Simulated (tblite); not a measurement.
Frequency calculation of C₃H₅ (charge +1)

The run: frequency calculation of C₃H₅, charge +1, SMILES C=[C+]C. Method and program: GFN2-xTB harmonic vibrations, gas phase (tblite 0.8.0).

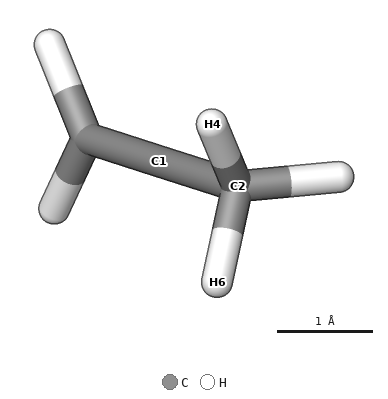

**Figure 1.** The input geometry (stick view, seen at a tilt; atoms are numbered from 1 in the order of the input). Bond lengths as drawn: C–C 1.26 to 1.38 Å and C–H 1.09 to 1.10 Å.

## Input
```
{"job": {"kind": "ir", "xc": "GFN2-xTB", "basis": "xTB"}, "charge": 1, "multiplicity": 1}
C     -0.661857     0.205523    -0.231237
C     -1.255008    -0.803611     0.507136
C     -0.119093     1.120111    -0.899796
H     -1.997526    -0.369166     1.193461
H     -0.538287    -1.419280     1.055030
H     -1.872750    -1.427509    -0.156533
H      0.208752     1.023122    -1.931581
H      0.088981     2.119850    -0.527280
```

The first line tells a small driver script what to run in tblite; the rest is the geometry in Å.

Run on 1 CPU thread, shared host.

Launched with:
```bash
OMP_NUM_THREADS=1 python <driver script> task.json out
```

## The program's output
```
mode    cm-1     km/mol
  1      38.5     28.39
  2     314.9     41.38
  3     347.6     11.89
  4     606.3     17.15
  5     802.0    161.12
  6     863.5     75.41
  7     964.6     41.15
  8    1026.0    108.12
  9    1139.3    235.63
 10    1227.4    162.27
 11    1277.3     44.58
 12    1355.1     55.20
 13    2025.8    571.77
 14    2870.0     70.71
 15    2914.2    122.47
 16    2955.2    174.62
 17    2990.4    174.18
 18    3000.3    110.57
ZPE 159.812  H(298)-E 175.123  G(298)-E 92.916 kJ/mol  S 275.72 J/(mol K)
```

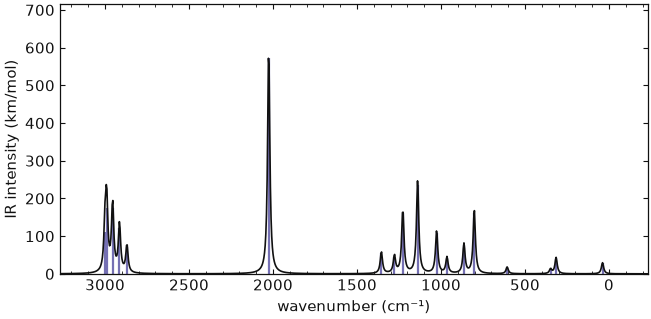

**Figure 2.** Harmonic infrared spectrum, unscaled: sticks (degenerate modes added up, dark ones marked on the axis) with a Lorentzian envelope of 16 cm⁻¹ full width, scaled to the tallest stick. 18 modes from 38 to 3000 cm⁻¹, none imaginary. The strongest line is at 2026 cm⁻¹ (572 km/mol).

## Results in brief

```csv
quantity,value
outcome,converged
total energy,−229.2365 eV
zero-point energy,38.1960 kcal/mol
peak memory,0.3 GiB
```

Timing: a run of the GFN2-xTB harmonic vibrations calculation behind this (8 atoms in its input) took 0.14 s of wall time on one thread of Arm Neoverse V1. The machine was shared, so the time is rough.
